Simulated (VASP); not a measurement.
## Band-edge properties of CdH2

The runs below take CdH2 at its given cell and follow the band edges through several levels. The cell is generated by rule, not measured, and may not be a known phase.

Calculated with VASP 6.6.1; PBE; plane waves and PAW (Cd, H), in the first sound run; inputs show where later runs differ.

The structure was built from a prototype and need not be the compound's stable phase.

**1. Set-up**

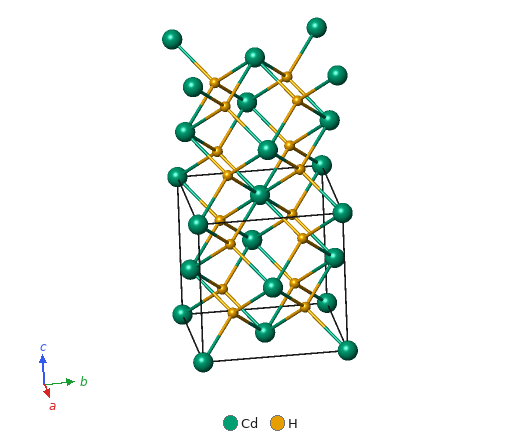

The starting structure, seen slightly off an axis (cadmium teal, hydrogen orange). 1×1×2 cells are drawn. This picture shows the conventional cell, with its axes. Some periodic images of atoms are drawn too.

**2. Relaxation of the atoms**

The cell is kept as given; the atoms are relaxed first, so that no residual force shifts the band edges.

Input file INCAR:

```
SYSTEM = CdH2
PREC = Accurate
ENCUT = 400
EDIFF = 1E-06
NELM = 100
ISMEAR = 0
SIGMA = 0.02
LREAL = .FALSE.
ALGO = Normal
GGA = PE
NBANDS = 13
LORBIT = 11
LWAVE = .FALSE.
LCHARG = .FALSE.
KPAR = 4
IBRION = 2
NSW = 40
ISIF = 2
EDIFFG = -0.005
```

Input file POSCAR:

```
CdH2
1.0
    0.0000000000      2.8220900000      2.8220900000
    2.8220900000      0.0000000000      2.8220900000
    2.8220900000      2.8220900000      0.0000000000
Cd H
1 2
Direct
    0.0000000000      0.0000000000      0.0000000000
    0.2500000000      0.2500000000      0.2500000000
    0.7500000000      0.7500000000      0.7500000000
```

Input file KPOINTS:

```
Automatic mesh
0
Gamma
8 8 8
0 0 0
```

PAW data sets: Cd and H (PBE family, release 64).

Run with:

```console
$ mpirun -np 4 vasp_std
```

The log of the run:

```text
[banner, memory and clock lines left out]
running    4 mpi-ranks, on    1 nodes
 distrk:  each k-point on    1 cores,    4 groups
 distr:  one band on    1 cores,    1 groups

 POSCAR found type information on POSCAR CdH
 POSCAR found :  2 types and       3 ions
 LDA part: xc-table for (Slater+PW92), standard interpolation
 POSCAR, INCAR and KPOINTS ok, starting setup
 FFT: planning ... GRIDC
 FFT: planning ... GRID_SOFT
 FFT: planning ... GRID
 WAVECAR not read
 entering main loop
       N       E                     dE             d eps       ncg     rms          rms(c)
DAV:   1     0.582346954332E+02    0.58235E+02   -0.62347E+03   802   0.780E+02
DAV:   2    -0.437487451022E+01   -0.62610E+02   -0.59612E+02   909   0.209E+02
DAV:   3    -0.605394930325E+01   -0.16791E+01   -0.16698E+01   884   0.376E+01
DAV:   4    -0.605667139192E+01   -0.27221E-02   -0.27220E-02   884   0.157E+00
DAV:   5    -0.605668254805E+01   -0.11156E-04   -0.11156E-04   927   0.904E-02    0.515E+00
DAV:   6    -0.541563984740E+01    0.64104E+00   -0.89144E-01   843   0.998E+00    0.378E+00
DAV:   7    -0.537744272080E+01    0.38197E-01   -0.24212E-01   807   0.303E+00    0.127E+00
DAV:   8    -0.537880510875E+01   -0.13624E-02   -0.23931E-02   814   0.174E+00    0.337E-01
DAV:   9    -0.538017606493E+01   -0.13710E-02   -0.32400E-03   807   0.510E-01    0.683E-02
DAV:  10    -0.538013909628E+01    0.36969E-04   -0.15298E-04   874   0.121E-01    0.304E-02
DAV:  11    -0.538016093237E+01   -0.21836E-04   -0.31980E-05   814   0.310E-02    0.181E-02
DAV:  12    -0.538015977848E+01    0.11539E-05   -0.21074E-06   851   0.102E-02    0.347E-03
DAV:  13    -0.538016014738E+01   -0.36890E-06   -0.21135E-06   784   0.687E-03
   1 F= -.53801601E+01 E0= -.53801601E+01  d E =-.538016E+01
 curvature:   0.00 expect dE= 0.000E+00 dE for cont linesearch  0.000E+00
 trial: gam= 0.00000 g(F)=  0.991E-50 g(S)=  0.000E+00 ort = 0.000E+00 (trialstep = 0.100E+01)
 search vector abs. value=  0.100E-09
 reached required accuracy - stopping structural energy minimisation
```

Elapsed: 6 s, on 4 MPI ranks of AMD EPYC 7R43, shared host; peak memory 0.45 GiB.

The logs omit lines about the potential files and the build; timing stands in the text.

From OUTCAR (step 2):

```text
ion  position               nearest neighbor table
   1  0.000  0.000  0.000-
   2  0.250  0.250  0.250-
   3  0.750  0.750  0.750-

  LATTYP: Found a face centered cubic cell.
 ALAT       =     5.6441800000

 Subroutine GETGRP returns: Found 48 space group operations
 (whereof 48 operations were pure point group operations)

The static configuration has the point symmetry O_h .

 Found     29 irreducible k-points:

   k-points           NKPTS =     29   k-points in BZ     NKDIM =     29   number of bands    NBANDS=     13

   dimension x,y,z NGX =    28 NGY =   28 NGZ =   28
   dimension x,y,z NGXF=    56 NGYF=   56 NGZF=   56

   ENCUT  =  400.0 eV  29.40 Ry    5.42 a.u.   6.51  6.51  6.51*2*pi/ulx,y,z

   NELECT =      14.0000    total number of electrons

 k-points in reciprocal lattice and weights: Automatic mesh
   0.00000000  0.00000000  0.00000000       0.002
   0.12500000  0.00000000  0.00000000       0.016
   0.25000000  0.00000000  0.00000000       0.016
   0.37500000  0.00000000  0.00000000       0.016
   0.50000000  0.00000000  0.00000000       0.008
   0.12500000  0.12500000  0.00000000       0.012
   0.25000000  0.12500000  0.00000000       0.047
   0.37500000  0.12500000  0.00000000       0.047
   0.50000000  0.12500000  0.00000000       0.047
[...]
-0.37500000  0.50000000  0.12500000       0.023
  -0.25000000  0.50000000  0.25000000       0.012

 average (electrostatic) potential at core
       1 -42.0011       2 -36.1910       3 -36.1910

 E-fermi :  -0.5635

 k-point     1 :       0.0000    0.0000    0.0000
  band No.  band energies     occupation
    ...
      2      -8.6412      2.00000
      3      -8.6412      2.00000
      4      -8.5323      2.00000
      5      -8.5323      2.00000
      6      -7.5939      2.00000
      7      -0.0317      0.00000
      8       7.1660      0.00000
      9       8.1261      0.00000
     10       8.1261      0.00000
     11       8.1261      0.00000
    ...

 k-point     2 :       0.1250    0.0000    0.0000
  band No.  band energies     occupation
    ...
      2      -8.6279      2.00000
      3      -8.6279      2.00000
      4      -8.5319      2.00000
      5      -8.5319      2.00000
      6      -7.3759      2.00000
      7      -0.1576      0.00000
      8       5.6110      0.00000
      9       7.3866      0.00000
     10       7.6272      0.00000
     11       7.6272      0.00000
    ...

 k-point     3 :       0.2500    0.0000    0.0000
  band No.  band energies     occupation
    ...
      3      -8.6124      2.00000
      4      -8.5165      2.00000
      5      -8.5165      2.00000
      6      -6.7001      2.00000
      7      -0.8358      2.00000
      8       3.8638      0.00000
      9       6.4340      0.00000
     10       6.9445      0.00000
     11       6.9445      0.00000
     12      10.7238      0.00000
    ...

  Total       -2.7821710     -2.7821710     -2.7821710     -0.0000000      0.0000000      0.0000000
  in kB      -99.1634946    -99.1634946    -99.1634946     -0.0000000      0.0000000      0.0000000
  external PRESSURE =     -99.1634946 kB  Pullay stress =       0.0000000 kB

  energy-cutoff  :      400.00
  volume of cell :       44.95
      direct lattice vectors                 reciprocal lattice vectors
     0.000000000  2.822090000  2.822090000    -0.177173655  0.177173655  0.177173655
     2.822090000  0.000000000  2.822090000     0.177173655 -0.177173655  0.177173655
     2.822090000  2.822090000  0.000000000     0.177173655  0.177173655 -0.177173655

 POSITION                                       TOTAL-FORCE (eV/Angst)
 -----------------------------------------------------------------------------------
      0.00000      0.00000      0.00000        -0.000000      0.000000      0.000000
      1.41105      1.41105      1.41105        -0.000000     -0.000000      0.000000
      4.23314      4.23314      4.23314         0.000000      0.000000     -0.000000
 -----------------------------------------------------------------------------------
    total drift:                               -0.000000     -0.000000      0.000000

  FREE ENERGIE OF THE ION-ELECTRON SYSTEM (eV)
  ---------------------------------------------------
  free  energy   TOTEN  =        -5.3801601474 eV

  energy  without entropy=       -5.3801600017  energy(sigma->0) =       -5.38016007

 reached required accuracy - stopping structural energy minimisation

 total charge
# of ion       s       p       d       tot
------------------------------------------
    1        0.392   0.158   9.560  10.110
    2        0.447   0.003   0.000   0.451
    3        0.447   0.003   0.000   0.451
--------------------------------------------------
tot          1.287   0.165   9.560  11.012

[... 3 further parts left out ...]
```

The run keeps the 48 symmetry operations of its start, so it cannot find a distortion of lower symmetry.

The forces vanish from the start, and no atom moves.

Numbers from this step:

| Quantity | Value |
| --- | --- |
| SCF cycles | 13 |
| electrons | 14 |
| bands | 13 |
| irreducible k-points | 29 |
| symmetry operations | 48 |
| free energy (TOTEN) | -5.380 eV |
| Fermi energy | -0.5635 eV |
| pressure | -9.916 GPa |
| metallic | yes |

**3. Bands on a dense mesh**

A dense even mesh and a path are solved together, since either alone can miss a band edge.

INCAR, as its differences from that of step 2:

```diff
@@ -10,3 +10,3 @@
 GGA = PE
-NBANDS = 13
+NBANDS = 20
 LORBIT = 11
@@ -15,5 +15,2 @@
 KPAR = 4
-IBRION = 2
-NSW = 40
 ISIF = 2
-EDIFFG = -0.005
```

POSCAR is that of step 2.

Input file KPOINTS:

```
Automatic mesh
0
Gamma
12 12 12
0 0 0
```

Input file KPOINTS_OPT:

```
Line mode
24
Line-mode
Reciprocal
  0.00000000   0.00000000   0.00000000 GAMMA
  0.50000000   0.00000000   0.50000000 X

  0.50000000   0.00000000   0.50000000 X
  0.50000000   0.25000000   0.75000000 W

  0.50000000   0.25000000   0.75000000 W
  0.37500000   0.37500000   0.75000000 K

  0.37500000   0.37500000   0.75000000 K
  0.00000000   0.00000000   0.00000000 GAMMA

  0.00000000   0.00000000   0.00000000 GAMMA
  0.50000000   0.50000000   0.50000000 L

  0.50000000   0.50000000   0.50000000 L
  0.62500000   0.25000000   0.62500000 U

  0.62500000   0.25000000   0.62500000 U
  0.50000000   0.25000000   0.75000000 W

  0.50000000   0.25000000   0.75000000 W
  0.50000000   0.50000000   0.50000000 L

  0.50000000   0.50000000   0.50000000 L
  0.37500000   0.37500000   0.75000000 K

  0.62500000   0.25000000   0.62500000 U
  0.50000000   0.00000000   0.50000000 X
```

Run with:

```console
$ mpirun -np 4 vasp_std
```

The log of the run:

```text
[... set-up lines as in an earlier step ...]
 entering main loop
       N       E                     dE             d eps       ncg     rms          rms(c)
DAV:   1     0.692169285940E+02    0.69217E+02   -0.57556E+03  3064   0.506E+02
DAV:   2    -0.391520307661E+01   -0.73132E+02   -0.66925E+02  3276   0.158E+02
DAV:   3    -0.605251125047E+01   -0.21373E+01   -0.21292E+01  3436   0.288E+01
DAV:   4    -0.605659390465E+01   -0.40827E-02   -0.40825E-02  3196   0.125E+00
DAV:   5    -0.605660760088E+01   -0.13696E-04   -0.13696E-04  3288   0.684E-02    0.515E+00
DAV:   6    -0.541850004232E+01    0.63811E+00   -0.63530E-01  3180   0.651E+00    0.368E+00
DAV:   7    -0.538030852269E+01    0.38192E-01   -0.16054E-01  3196   0.181E+00    0.125E+00
DAV:   8    -0.538371689145E+01   -0.34084E-02   -0.11150E-02  3144   0.823E-01    0.303E-01
DAV:   9    -0.538520407295E+01   -0.14872E-02   -0.15465E-03  3136   0.226E-01    0.892E-02
DAV:  10    -0.538518730846E+01    0.16764E-04   -0.51199E-05  3260   0.392E-02    0.395E-02
DAV:  11    -0.538520686302E+01   -0.19555E-04   -0.45113E-05  3108   0.261E-02    0.377E-02
DAV:  12    -0.538520172826E+01    0.51348E-05   -0.65430E-06  3160   0.113E-02    0.100E-02
DAV:  13    -0.538520147378E+01    0.25448E-06   -0.20223E-06  3196   0.480E-03
   1 F= -.53852015E+01 E0= -.53850509E+01  d E =-.301104E-03
 Start KPOINTS_OPT (optional k-point list driver)
k-point batch [1-72\240]
       N       E                     dE             ncg
DAV:   1    -0.164426389238E+04   -0.28060E+05     3056
DAV:   2    -0.689238634307E+04   -0.52481E+04     3260
DAV:   3    -0.705065395874E+04   -0.15827E+03     3536
DAV:   4    -0.705096726786E+04   -0.31331E+00     3296
DAV:   5    -0.705096845787E+04   -0.11900E-02     3352
DAV:   6    -0.705096846626E+04   -0.83918E-05     3176
DAV:   7    -0.705096846648E+04   -0.21625E-06     2668
[...]
k-point batch [217-240\240]
       N       E                     dE             ncg
DAV:   1     0.198094546737E+05   -0.11623E+05     1048
DAV:   2     0.181426684048E+05   -0.16668E+04     1076
DAV:   3     0.180931287611E+05   -0.49540E+02     1268
DAV:   4     0.180930296307E+05   -0.99130E-01     1124
DAV:   5     0.180930292336E+05   -0.39709E-03     1176
DAV:   6     0.180930292307E+05   -0.29337E-05     1136
DAV:   7     0.180930292306E+05   -0.76747E-07      988
```

Run time: 37 s. Hardware: 4 MPI ranks; peak memory 0.71 GiB; 2.4 min of CPU time.

Parts of OUTCAR (step 3):

```text
The static configuration has the point symmetry O_h .

 Found     72 irreducible k-points:

   k-points           NKPTS =     72   k-points in BZ     NKDIM =     72   number of bands    NBANDS=     20

   NELECT =      14.0000    total number of electrons

 E-fermi :  -0.6454

 k-point     1 :       0.0000    0.0000    0.0000
  band No.  band energies     occupation
    ...
      2      -8.6413      2.00000
      3      -8.6413      2.00000
      4      -8.5326      2.00000
      5      -8.5326      2.00000
      6      -7.5914      2.00000
      7      -0.0279      0.00000
      8       7.1697      0.00000
      9       8.1273      0.00000
     10       8.1273      0.00000
     11       8.1273      0.00000
    ...

 k-point     2 :       0.0833    0.0000    0.0000
  band No.  band energies     occupation
    ...
      2      -8.6348      2.00000
      3      -8.6348      2.00000
      4      -8.5328      2.00000
      5      -8.5328      2.00000
      6      -7.4951      2.00000
      7      -0.0773      0.00000
      8       6.3373      0.00000
      9       7.6760      0.00000
     10       7.8641      0.00000
     11       7.8641      0.00000
    ...

  Total       -2.7822638     -2.7822638     -2.7822638      0.0000000     -0.0000000      0.0000000
  in kB      -99.1668029    -99.1668029    -99.1668029      0.0000000     -0.0000000      0.0000000
  external PRESSURE =     -99.1668029 kB  Pullay stress =       0.0000000 kB

 POSITION                                       TOTAL-FORCE (eV/Angst)
 -----------------------------------------------------------------------------------
      0.00000      0.00000      0.00000         0.000000     -0.000000     -0.000000
      1.41105      1.41105      1.41105         0.000000      0.000000      0.000000
      4.23314      4.23314      4.23314        -0.000000     -0.000000     -0.000000
 -----------------------------------------------------------------------------------
    total drift:                               -0.000000     -0.000000      0.000000

  FREE ENERGIE OF THE ION-ELECTRON SYSTEM (eV)
  ---------------------------------------------------
  free  energy   TOTEN  =        -5.3852014738 eV

  energy  without entropy=       -5.3849003700  energy(sigma->0) =       -5.38505092

 total charge
# of ion       s       p       d       tot
------------------------------------------
    1        0.394   0.158   9.559  10.110
    2        0.448   0.003   0.000   0.451
    3        0.448   0.003   0.000   0.451
--------------------------------------------------
tot          1.289   0.164   9.559  11.012

[... 6 parts as in an earlier step ...]

[... 6 further parts left out ...]
```

Numbers from this step:

```yaml
bands: 20
irreducible_k_points: 72
free_energy_toten: -5.385 eV
energy_at_zero_smearing: -5.385 eV
fermi_energy: -0.6454 eV
pressure: -9.917 GPa
```

The electronic bands at the labelled points (eV, zero at the Fermi level; # counts the bands kept):

```
    point     #4     #5     #6     #7     #8    #9   #10   #11
        Γ  -7.89  -7.89  -6.95   0.62   7.82  8.77  8.77  8.77
        X  -7.80  -7.80  -3.51  -0.60  -0.05  4.26  4.26  7.22
        W  -7.86  -7.80  -2.17  -2.17  -0.40  2.88  7.97  7.97
        K  -7.85  -7.83  -2.82  -1.94   0.01  4.39  4.92  9.92
        Γ  -7.89  -7.89  -6.95   0.62   7.82  8.77  8.77  8.77
        L  -7.82  -7.82  -3.52  -3.29   3.83  5.97  6.99  6.99
        U  -7.85  -7.83  -2.82  -1.94   0.01  4.39  4.92  9.92
        W  -7.86  -7.80  -2.17  -2.17  -0.40  2.88  7.97  7.97
        L  -7.82  -7.82  -3.52  -3.29   3.83  5.97  6.99  6.99
        K  -7.85  -7.83  -2.82  -1.94   0.01  4.39  4.92  9.92
jump to U  -7.85  -7.83  -2.82  -1.94   0.01  4.39  4.92  9.92
        X  -7.80  -7.80  -3.51  -0.60  -0.05  4.26  4.26  7.22
```

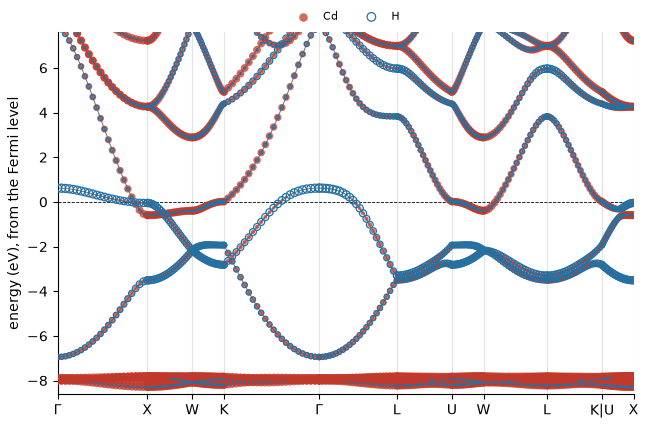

Electronic bands along the path; dots are coloured as in the legend, and their area grows with the weight.

Of the bands kept, 2 cross the Fermi level on this path.

[end of part 1 of 3]

[Lines on the potential files, build, host, timing and source positions are cut from VASP's logs without a mark.]

[Logs are printed without paths, hosts, clocks, repeated set-up lines and the standing remarks that a program may print on its own settings, such as how far it seeks lower states.]

[Hosts, paths, dates, database ids (printed as entryN), source tags and the programs' standing remarks are cut or masked in the printed files.]

[In band tables of VASP the shares of atoms and orbitals are scaled to a sum of 1 inside the atoms' spheres.]
